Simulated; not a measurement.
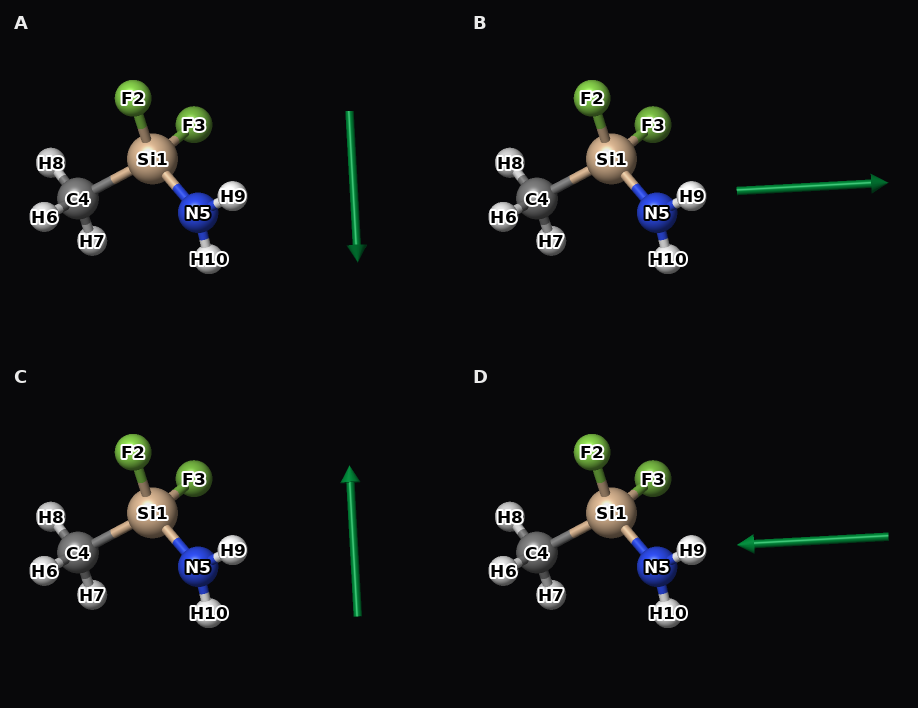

The same molecule four times, each with an arrow. The geometry was computed by an optimisation with PBE0-D4/def2-TZVP. Method: RKS PBE0-D4/def2-TZVP.

**Which arrow points along the dipole moment, from the negative to the positive end?**

A. The dipole moment is 2.55 D; it points from the side of F2 to the side of H10 (the outermost atoms at the two ends).

Cost: the PBE0-D4/def2-TZVP relaxation behind this (10 atoms in its input) took 17 s on one NVIDIA H100 GPU, with 5 threads of AMD EPYC 7R13. The host and GPU were shared, so the time is rough. The program was a development build.
